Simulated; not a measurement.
```sh
dft run in.yaml --threads 2 --pin off --events-out ev --progress --plain --max-ram 4352MiB
```

```yaml
crystal:
  periodic: [false, false, false]
  atoms:
    - {symbol: B, position_ang: [0.162093, -2.428177, -0.103832]}
    - {symbol: C, position_ang: [-0.668241, 1.094586, 0.041602]}
    - {symbol: C, position_ang: [0.167566, 0.097716, 0.005693]}
    - {symbol: O, position_ang: [-0.255684, -1.207983, -0.055332]}
    - {symbol: H, position_ang: [1.248914, 0.212340, 0.020615]}
    - {symbol: H, position_ang: [-0.625208, 2.168260, 0.088946]}
basis:
  gaussian: {orbitals: def2-TZVPP}
magnetization: {spin_polarized: true, initial_magnetization: 1}
hamiltonian: {xc: r2scan, dispersion: d4}
```

Work out the structure from the coordinates.

Formula C2H2BO. This geometry has Cs symmetry. It is an open-shell species. All atoms lie on one plane. Coordination: 1 C bent; 1 C trigonal planar; 1 O bent.

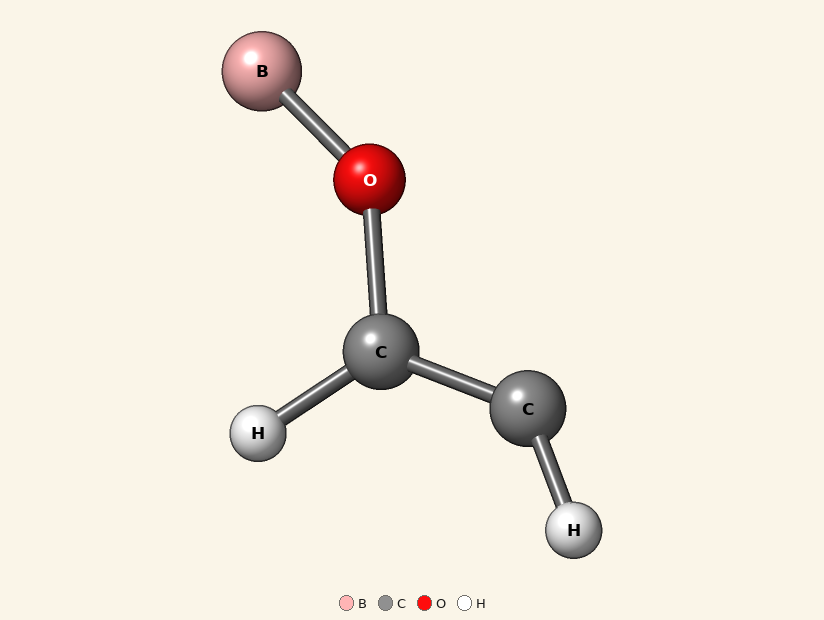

Run time: the r2SCAN-D4/def2-TZVPP run behind this (6 atoms in its input) needed 2.7 s (wall time) on 2 threads of AMD EPYC 9B45. The host was shared with other jobs. The program was a development build.
